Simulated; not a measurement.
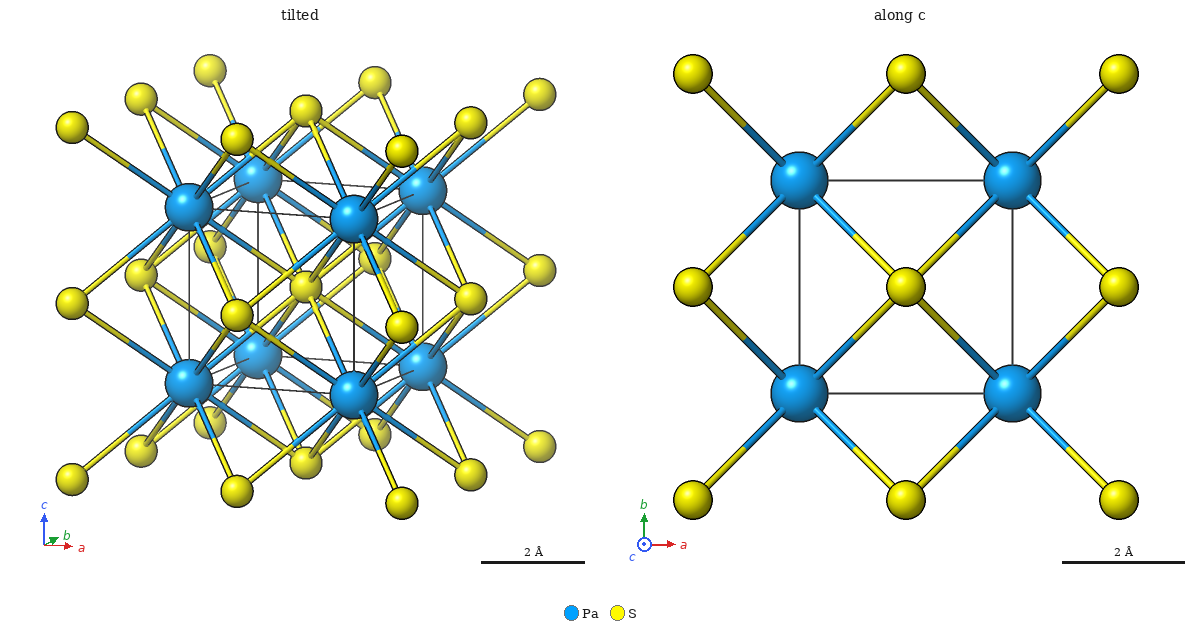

An orthographic ball-and-stick view of the structure, slightly off an axis and along the c axis. The parallelepiped is the conventional unit cell. Some neighbours outside the box are added.

PaS, space group Pm-3m (No. 221), a = 3.50 Å, b = 3.50 Å, c = 3.50 Å, α = 90.00°, β = 90.00°, γ = 90.00°.

The numbers come from an electronic-structure code, DFT PBE+U, scalar-relativistic, plane waves, PAW, using 420 eV cutoff, the zone sampled with 8×8×8 points, Gaussian smearing of 0.05 eV, U_eff = 3.00 eV on Pa f, collinear spins. The state is ferromagnetic, in a cell of 2 atoms.

**Is the electronic structure metallic or gapped?**

A metal: bands cross the Fermi level.

**Under what pressure is the structure?**

The computed pressure is -0.5 GPa (stretched: it would shrink).

Its origin is a structure type filled with these elements by a generator (whether the compound takes this form wasn't checked). Earlier steps of the study may have refined or changed the cell and positions. It went into a calculation with the program.

Timing: the PBE+U single point behind this (2 atoms in its input) took 70 s (wall time) on 2 threads (processor not recorded). The program was a development build.
